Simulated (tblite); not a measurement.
## Geometry relaxation, with input and output: Si2PH5F2 (part 1 of 2)

System: Si2PH5F2.
Method: GFN2-xTB geometry optimisation, gas phase (tblite 0.8.0).

It belongs to a series of runs on one base structure; here: H on Si replaced by F.

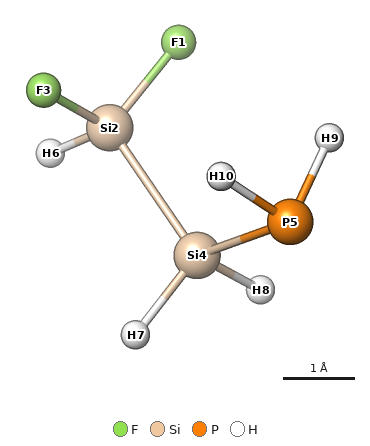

**Figure 1.** The structure as given in the input (ball-and-stick view, seen at a tilt; atoms are numbered from 1 in the order of the input).

## Input file
```
{"job": {"kind": "relax", "xc": "GFN2-xTB", "basis": "xTB"}, "charge": 0, "multiplicity": 1}
F      2.112600     0.379900     1.046000
Si     1.387400     0.571900    -0.390400
F      0.979200     2.105100    -0.533400
Si    -0.471300    -0.786900    -0.539200
P     -1.994400    -0.355600     1.047300
H      2.371100     0.235100    -1.449200
H     -1.147300    -0.633800    -1.851600
H     -0.094900    -2.225400    -0.381800
H     -1.107500    -0.335700     2.148200
H     -2.026000     1.050200     0.881700
```

The first line tells a small driver script what to run in tblite; the rest is the geometry in Å.

Command:
```bash
OMP_NUM_THREADS=1 python <driver script> task.json out
```

## The program's output
```
step      E/eV     max force
  0    -492.59486    1.181
  1    -492.63607    0.559
  2    -492.68108    0.606
  3    -492.70146    0.568
  4    -492.72969    0.371
  5    -492.73581    0.248
  6    -492.74166    0.223
  7    -492.74505    0.203
  8    -492.74794    0.151
  9    -492.74956    0.118
 10    -492.75102    0.146
 11    -492.75301    0.227
 12    -492.75553    0.248
 13    -492.75765    0.170
 14    -492.75875    0.065
 15    -492.75919    0.061
 16    -492.75947    0.049
 17    -492.75977    0.063
 18    -492.76002    0.054
 19    -492.76017    0.028
 20    -492.76024    0.017
 21    -492.76027    0.019
 22    -492.76031    0.025
 23    -492.76037    0.034
 24    -492.76044    0.033
 25    -492.76048    0.016
 26    -492.76048    0.004
```

## Trajectory as extended XYZ (Å, eV, eV/Å), 27 frames, from step=0 to step=26
```
10
Properties=species:S:1:pos:R:3:forces:R:3 step=0 energy=-492.59486
F     2.1126    0.3799    1.0460   -0.2270   0.3680  -0.5890
Si    1.3874    0.5719   -0.3904    0.3590  -1.0480  -0.4100
F     0.9792    2.1051   -0.5334    0.2020   0.1550   0.1890
Si   -0.4713   -0.7869   -0.5392    0.0120  -0.1710   0.0760
P    -1.9944   -0.3556    1.0473   -0.1490   0.2230   0.2850
H     2.3711    0.2351   -1.4492   -0.1480   0.4480   0.5830
H    -1.1473   -0.6338   -1.8516    0.1100  -0.0400   0.2590
H    -0.0949   -2.2254   -0.3818   -0.1290   0.4200  -0.0610
H    -1.1075   -0.3357    2.1482   -0.2170   0.1480  -0.4590
H    -2.0260    1.0502    0.8817    0.1870  -0.5040   0.1270
10
Properties=species:S:1:pos:R:3:forces:R:3 step=1 energy=-492.63607
F     2.1094    0.3852    1.0375   -0.1280   0.3080  -0.4010
Si    1.3925    0.5569   -0.3962    0.0020  -0.4180  -0.3710
F     0.9820    2.1073   -0.5307    0.2950  -0.2870   0.2020
Si   -0.4712   -0.7894   -0.5381   -0.0820  -0.0770   0.1180
P    -1.9965   -0.3524    1.0514   -0.1650   0.0570   0.1420
H     2.3690    0.2415   -1.4409    0.0490   0.3600   0.3590
H    -1.1457   -0.6344   -1.8479    0.0890  -0.0360   0.2220
H    -0.0968   -2.2194   -0.3826   -0.1020   0.2880  -0.0420
H    -1.1106   -0.3336    2.1416   -0.1360   0.1510  -0.3410
H    -2.0233    1.0430    0.8835    0.1790  -0.3470   0.1120
10
Properties=species:S:1:pos:R:3:forces:R:3 step=2 energy=-492.68108
F     2.1031    0.3988    1.0189    0.0010   0.2020  -0.1230
Si    1.3956    0.5338   -0.4124   -0.4770   0.1700  -0.0710
F     0.9938    2.0988   -0.5222    0.2920  -0.5060   0.1600
Si   -0.4739   -0.7934   -0.5335   -0.2200   0.1210   0.1800
P    -2.0034   -0.3486    1.0586   -0.2170  -0.2670  -0.1080
H     2.3695    0.2576   -1.4237    0.4620   0.1780  -0.1340
H    -1.1418   -0.6360   -1.8381    0.0220  -0.0220   0.1150
H    -0.1014   -2.2060   -0.3846   -0.0410  -0.0050   0.0020
H    -1.1171   -0.3272    2.1261    0.0340   0.1340  -0.0850
H    -2.0156    1.0269    0.8884    0.1450  -0.0030   0.0620
10
Properties=species:S:1:pos:R:3:forces:R:3 step=3 energy=-492.70146
F     2.1001    0.4082    1.0082    0.0390   0.1440  -0.0100
Si    1.3902    0.5241   -0.4203   -0.4200   0.2070  -0.0190
F     1.0033    2.0888   -0.5160    0.2100  -0.3690   0.1180
Si   -0.4784   -0.7934   -0.5286   -0.2610   0.1340   0.1770
P    -2.0100   -0.3510    1.0603   -0.2230  -0.3130  -0.1440
H     2.3769    0.2677   -1.4181    0.5050   0.1210  -0.2290
H    -1.1397   -0.6370   -1.8319   -0.0220  -0.0100   0.0470
H    -0.1041   -2.2001   -0.3854   -0.0170  -0.1110   0.0220
H    -1.1195   -0.3223    2.1178    0.0810   0.0990   0.0070
H    -2.0099    1.0196    0.8915    0.1070   0.0990   0.0310
10
Properties=species:S:1:pos:R:3:forces:R:3 step=4 energy=-492.72969
F     2.0954    0.4279    0.9892    0.0580   0.0310   0.1130
Si    1.3745    0.5079   -0.4347    0.0550   0.0500  -0.0590
F     1.0232    2.0672   -0.5029    0.0060   0.0760   0.0260
Si   -0.4924   -0.7908   -0.5162   -0.2580   0.0140   0.1120
P    -2.0268   -0.3617    1.0607   -0.1720  -0.1740  -0.0500
H     2.4007    0.2884   -1.4127    0.3260   0.0640  -0.1650
H    -1.1369   -0.6390   -1.8206   -0.1020   0.0120  -0.0780
H    -0.1091   -2.1924   -0.3863    0.0020  -0.1980   0.0460
H    -1.1219   -0.3117    2.1034    0.0760   0.0010   0.0780
H    -1.9978    1.0089    0.8976    0.0080   0.1230  -0.0240
10
Properties=species:S:1:pos:R:3:forces:R:3 step=5 energy=-492.73581
F     2.0952    0.4329    0.9865    0.0340   0.0060   0.0780
Si    1.3722    0.5047   -0.4391    0.1880  -0.0070  -0.0610
F     1.0278    2.0637   -0.4995   -0.0310   0.1500   0.0040
Si   -0.4997   -0.7902   -0.5116   -0.1650  -0.0540   0.0490
P    -2.0334   -0.3668    1.0602   -0.1230  -0.0350   0.0500
H     2.4112    0.2943   -1.4139    0.2220   0.0630  -0.0920
H    -1.1379   -0.6393   -1.8192   -0.1100   0.0130  -0.0810
H    -0.1103   -2.1937   -0.3858   -0.0130  -0.1480   0.0440
H    -1.1213   -0.3093    2.1012    0.0240  -0.0340   0.0420
H    -1.9949    1.0082    0.8986   -0.0260   0.0470  -0.0310
10
Properties=species:S:1:pos:R:3:forces:R:3 step=6 energy=-492.74166
F     2.0958    0.4374    0.9858    0.0030  -0.0120   0.0110
Si    1.3742    0.5022   -0.4442    0.2160  -0.0230  -0.0490
F     1.0313    2.0635   -0.4964   -0.0340   0.1140  -0.0130
Si   -0.5096   -0.7910   -0.5066   -0.0020  -0.0970  -0.0410
P    -2.0418   -0.3716    1.0612   -0.0530   0.1140   0.1480
H     2.4254    0.3009   -1.4170    0.1130   0.0690  -0.0080
H    -1.1413   -0.6392   -1.8198   -0.0990   0.0070  -0.0460
H    -0.1117   -2.1981   -0.3844   -0.0420  -0.0610   0.0370
H    -1.1205   -0.3080    2.1001   -0.0420  -0.0650  -0.0080
H    -1.9930    1.0085    0.8987   -0.0590  -0.0460  -0.0320
10
Properties=species:S:1:pos:R:3:forces:R:3 step=7 energy=-492.74505
F     2.0964    0.4395    0.9862   -0.0100  -0.0190  -0.0280
Si    1.3790    0.5014   -0.4479    0.1480  -0.0070  -0.0360
F     1.0326    2.0652   -0.4950   -0.0160   0.0320  -0.0210
Si   -0.5154   -0.7931   -0.5045    0.0910  -0.0770  -0.0780
P    -2.0477   -0.3725    1.0643   -0.0040   0.1430   0.1440
H     2.4362    0.3057   -1.4195    0.0630   0.0740   0.0340
H    -1.1453   -0.6390   -1.8211   -0.0820   0.0000  -0.0050
H    -0.1133   -2.2022   -0.3827   -0.0600  -0.0120   0.0320
H    -1.1206   -0.3086    2.0997   -0.0620  -0.0690  -0.0160
H    -1.9932    1.0082    0.8981   -0.0690  -0.0660  -0.0260
10
Properties=species:S:1:pos:R:3:forces:R:3 step=8 energy=-492.74794
F     2.0969    0.4410    0.9862   -0.0110  -0.0230  -0.0480
Si    1.3858    0.5011   -0.4519    0.0420   0.0100  -0.0230
F     1.0336    2.0669   -0.4941    0.0050  -0.0500  -0.0270
Si   -0.5190   -0.7962   -0.5041    0.1290  -0.0210  -0.0750
P    -2.0531   -0.3711    1.0695    0.0420   0.0900   0.0610
H     2.4476    0.3115   -1.4214    0.0380   0.0760   0.0550
H    -1.1506   -0.6388   -1.8225   -0.0600  -0.0090   0.0380
H    -0.1159   -2.2064   -0.3806   -0.0700   0.0150   0.0280
H    -1.1217   -0.3105    2.0994   -0.0500  -0.0550   0.0080
H    -1.9947    1.0071    0.8970   -0.0650  -0.0340  -0.0170
10
Properties=species:S:1:pos:R:3:forces:R:3 step=9 energy=-492.74956
F     2.0970    0.4415    0.9853   -0.0040  -0.0270  -0.0420
Si    1.3904    0.5010   -0.4548   -0.0220   0.0080  -0.0170
F     1.0343    2.0670   -0.4941    0.0110  -0.0730  -0.0310
Si   -0.5189   -0.7982   -0.5051    0.1060   0.0270  -0.0440
P    -2.0556   -0.3689    1.0733    0.0630   0.0120  -0.0300
H     2.4551    0.3164   -1.4216    0.0380   0.0730   0.0510
H    -1.1549   -0.6389   -1.8225   -0.0470  -0.0130   0.0570
H    -0.1187   -2.2087   -0.3787   -0.0670   0.0130   0.0260
H    -1.1232   -0.3126    2.0995   -0.0240  -0.0360   0.0400
H    -1.9968    1.0060    0.8961   -0.0540   0.0140  -0.0090
10
Properties=species:S:1:pos:R:3:forces:R:3 step=10 energy=-492.75102
F     2.0970    0.4414    0.9836    0.0040  -0.0310  -0.0250
Si    1.3940    0.5007   -0.4577   -0.0530  -0.0040  -0.0140
F     1.0351    2.0658   -0.4947    0.0050  -0.0600  -0.0340
Si   -0.5169   -0.7994   -0.5066    0.0560   0.0600  -0.0050
P    -2.0564   -0.3669    1.0759    0.0750  -0.0590  -0.1100
H     2.4624    0.3222   -1.4205    0.0440   0.0650   0.0380
H    -1.1594   -0.6392   -1.8213   -0.0360  -0.0140   0.0630
H    -0.1225   -2.2103   -0.3767   -0.0580   0.0040   0.0240
H    -1.1249   -0.3150    2.1003    0.0000  -0.0160   0.0650
H    -1.9996    1.0054    0.8951   -0.0400   0.0550  -0.0010
10
Properties=species:S:1:pos:R:3:forces:R:3 step=11 energy=-492.75301
F     2.0971    0.4407    0.9807    0.0130  -0.0380  -0.0020
Si    1.3981    0.4998   -0.4619   -0.0560  -0.0210  -0.0100
F     1.0363    2.0631   -0.4962   -0.0090  -0.0230  -0.0380
Si   -0.5129   -0.7998   -0.5089   -0.0140   0.0750   0.0390
P    -2.0558   -0.3653    1.0771    0.0850  -0.1150  -0.1760
H     2.4728    0.3315   -1.4181    0.0500   0.0510   0.0180
H    -1.1662   -0.6400   -1.8183   -0.0220  -0.0120   0.0590
H    -0.1289   -2.2122   -0.3734   -0.0430  -0.0040   0.0190
H    -1.1273   -0.3186    2.1027    0.0180   0.0090   0.0780
H    -2.0041    1.0055    0.8938   -0.0200   0.0790   0.0130
10
Properties=species:S:1:pos:R:3:forces:R:3 step=12 energy=-492.75553
F     2.0972    0.4388    0.9766    0.0170  -0.0450   0.0220
Si    1.4027    0.4981   -0.4678   -0.0260  -0.0310  -0.0060
F     1.0375    2.0592   -0.4991   -0.0300   0.0240  -0.0410
Si   -0.5074   -0.7991   -0.5114   -0.0850   0.0590   0.0720
P    -2.0531   -0.3648    1.0755    0.0860  -0.1290  -0.1940
H     2.4876    0.3450   -1.4142    0.0470   0.0310  -0.0020
H    -1.1759   -0.6412   -1.8131   -0.0050  -0.0070   0.0450
H    -0.1385   -2.2146   -0.3687   -0.0230  -0.0010   0.0110
H    -1.1305   -0.3234    2.1072    0.0150   0.0360   0.0610
H    -2.0108    1.0068    0.8924    0.0030   0.0640   0.0310
10
Properties=species:S:1:pos:R:3:forces:R:3 step=13 energy=-492.75765
F     2.0977    0.4360    0.9730    0.0140  -0.0480   0.0320
Si    1.4067    0.4961   -0.4731    0.0180  -0.0210  -0.0030
F     1.0380    2.0559   -0.5028   -0.0430   0.0480  -0.0390
Si   -0.5033   -0.7976   -0.5127   -0.1030   0.0190   0.0680
P    -2.0485   -0.3662    1.0708    0.0660  -0.0810  -0.1340
H     2.5016    0.3579   -1.4105    0.0340   0.0120  -0.0130
H    -1.1848   -0.6426   -1.8072    0.0080  -0.0010   0.0250
H    -0.1478   -2.2165   -0.3641   -0.0050   0.0110   0.0030
H    -1.1335   -0.3272    2.1124   -0.0080   0.0500   0.0150
H    -2.0171    1.0088    0.8918    0.0200   0.0120   0.0450
10
Properties=species:S:1:pos:R:3:forces:R:3 step=14 energy=-492.75875
F     2.0981    0.4335    0.9717    0.0070  -0.0450   0.0240
Si    1.4087    0.4949   -0.4757    0.0350   0.0000   0.0020
F     1.0374    2.0547   -0.5055   -0.0410   0.0330  -0.0350
Si   -0.5026   -0.7965   -0.5124   -0.0560  -0.0080   0.0330
P    -2.0446   -0.3681    1.0659    0.0270  -0.0200  -0.0420
H     2.5089    0.3646   -1.4086    0.0220   0.0040  -0.0120
H    -1.1890   -0.6433   -1.8037    0.0090   0.0040   0.0080
H    -0.1527   -2.2170   -0.3618    0.0020   0.0180  -0.0010
H    -1.1353   -0.3282    2.1152   -0.0290   0.0470  -0.0220
H    -2.0200    1.0099    0.8923    0.0240  -0.0330   0.0440
10
Properties=species:S:1:pos:R:3:forces:R:3 step=15 energy=-492.75919
F     2.0984    0.4319    0.9719    0.0010  -0.0390   0.0110
Si    1.4096    0.4947   -0.4761    0.0270   0.0130   0.0040
F     1.0364    2.0550   -0.5069   -0.0320   0.0080  -0.0300
Si   -0.5037   -0.7961   -0.5115   -0.0010  -0.0100   0.0020
P    -2.0428   -0.3693    1.0634   -0.0070   0.0090   0.0140
H     2.5109    0.3661   -1.4085    0.0140   0.0040  -0.0070
H    -1.1897   -0.6434   -1.8025    0.0060   0.0050   0.0010
H    -0.1538   -2.2167   -0.3613    0.0030   0.0160  -0.0010
H    -1.1363   -0.3273    2.1155   -0.0330   0.0370  -0.0320
H    -2.0201    1.0097    0.8934    0.0210  -0.0440   0.0370
```

Time and hardware: the GFN2-xTB geometry optimisation behind this (10 atoms in its input) took 0.14 s of wall time on one thread of Intel Xeon Platinum 8488C, with a peak memory of 0.18 GiB. The host was shared with other jobs, which can slow a run.
